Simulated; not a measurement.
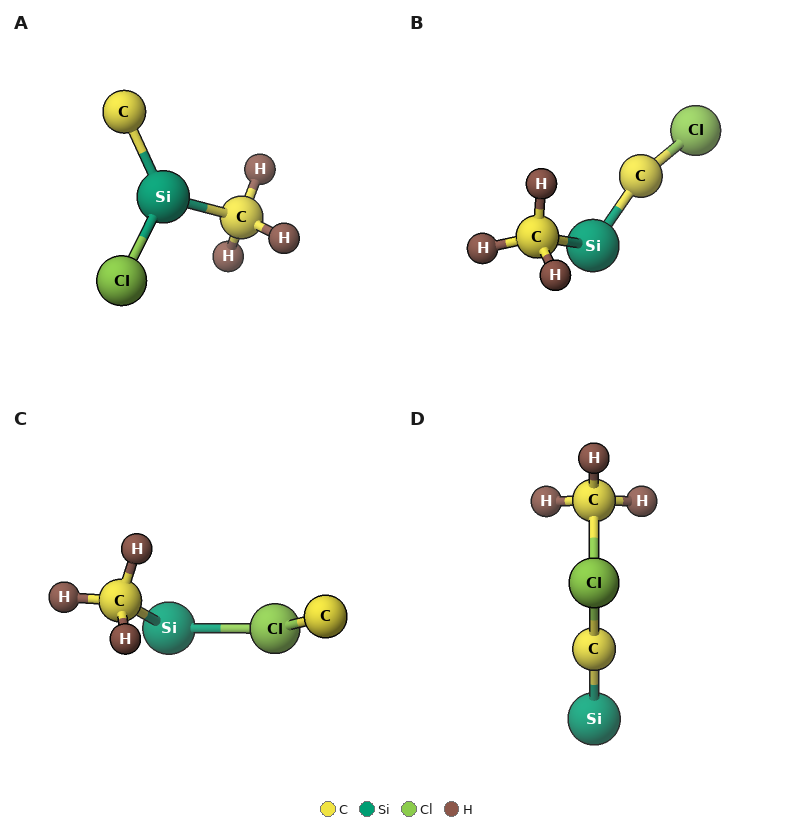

4 stationary structures of one formula. Geometries: PBE0-D4/def2-TZVP. Electronic energies: RHF-CCSD(T) (frozen core)/def2-TZVPP, without zero-point energy. No frequency run is at hand to confirm each as a minimum. Each is one conformer, not always the lowest.

Question: Which is lowest in energy, and by how much?

Answer: B is lowest; A lies 0.783 eV above it (Cs), D lies 1.958 eV above it (Cs), C lies 3.985 eV above it (Cs).

Timing: 4 timed runs behind this (CCSD(T)/def2-TZVPP; inputs of 7 atoms) took 70 s to 5.9 min of wall time each, on 2 threads of Intel Xeon Platinum 8259CL. The hosts were shared, and the program was a development build.
